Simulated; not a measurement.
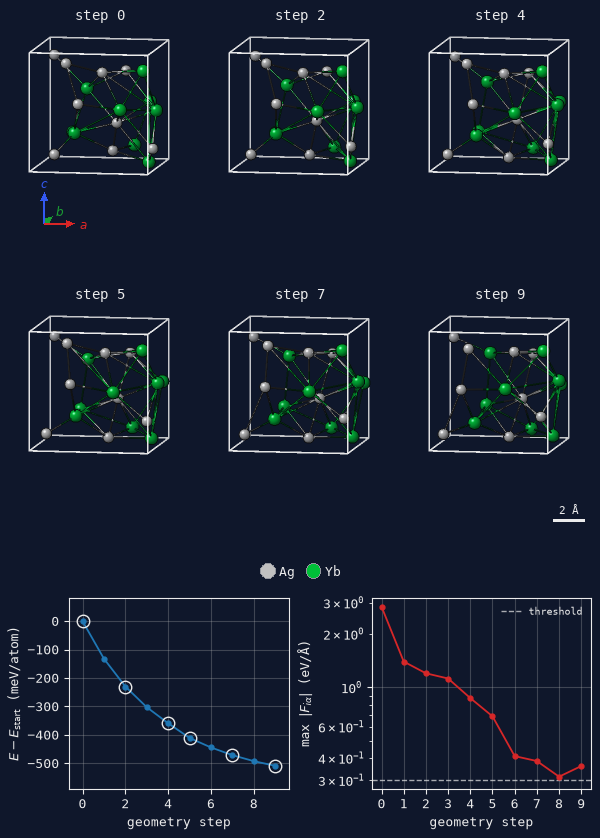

Frames of a relaxation of an amorphous cell of composition YbAg (coarse preliminary run), marked on the history of the run. The picture is a ball-and-stick view of the cell of the calculation, seen from a free direction.

The calculation used an electronic-structure code, DFT PBEsol, scalar-relativistic, plane waves, PAW. Set-up: plane-wave cutoff 420 eV; k-point mesh 1 × 1 × 1; occupations gaussian; smearing width 0.1 eV; no spin polarisation; atoms relaxed in a fixed cell; force threshold 0.3 eV/Å; at most 10 steps.

> What happens along the run?

The relaxation stopped without meeting its thresholds, so the last structure isn't shown to be converged. It used up its limit of 10 steps. The atom that moves furthest is an Ag atom (1.25 Å roughly along [−2 0 −1]). Largest moves by element: Ag 1.25 Å, Yb 1.10 Å. The cell stays as it was. Some distances before and after: Ag–Yb 3.729 → 5.509 Å, Yb–Yb 6.058 → 4.283 Å, Ag–Yb 4.541 → 2.865 Å, Ag–Yb 4.410 → 3.106 Å. New bonds form, among them: Ag–Yb (4.04 → 3.05 Å), Ag–Yb (4.41 → 3.11 Å), Yb–Yb (4.43 → 3.54 Å). Among the angles between lasting bonds that change: Yb–Ag–Yb 101.1° → 143.5°, Ag–Ag–Yb 103.8° → 66.8°, Yb–Ag–Yb 120.6° → 87.1°. The energy falls by 509 meV per atom in 9 geometry steps. Largest force component: 2.8 eV/Å at the start, 0.36 eV/Å at the end. Cost: 42 s on 8 threads of Arm Neoverse V1, with other jobs on the host, peak memory 0.73 GiB. From step 0 to 2: an Ag atom moves most (0.36 Å), energy −230 meV per atom. From step 2 to 4: a Yb atom moves most (0.39 Å), energy −129 meV per atom. From step 4 to 5: Ag and Yb atoms move most (0.20 Å), energy −51.6 meV per atom. From step 5 to 7: an Ag atom moves most (0.39 Å), energy −60.5 meV per atom. From step 7 to 9: Ag atoms move most (0.37 Å), energy −37.5 meV per atom.

Limits of the set-up: the k-point mesh is coarse for a cell with partly filled bands; the periodic images lie only 8.0 Å apart, so the values are limited by the cell's size; 4f states are treated without a Hubbard U.
